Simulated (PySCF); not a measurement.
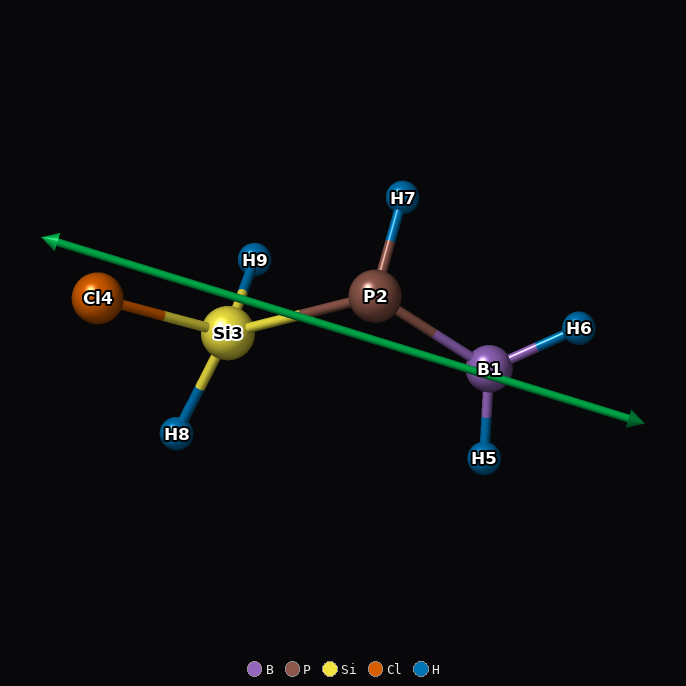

The double arrow shows the direction of the transition dipole to excited singlet state 1 (its length means nothing). Geometry: a frame of a GFN2-xTB molecular-dynamics simulation, not a minimum. Method: TDDFT PBE0/def2-SVPD, vertical, gas phase, core orbitals frozen in the response (PySCF 2.14.0).

> How is the transition polarised?

Close to the long direction B1···Cl4.

> Where does the transition lie, and how strong is it?

5.06 eV (245 nm), oscillator strength 0.15, mainly HOMO → LUMO (weight 0.92); transition dipole 2.78 D.

Time and hardware: the TDDFT PBE0/def2-SVPD run behind this (9 atoms in its input) took 6 s of wall time on one thread of Intel Xeon Platinum 8488C, with a peak memory of 0.58 GiB. The host was shared with other jobs, which can slow a run.
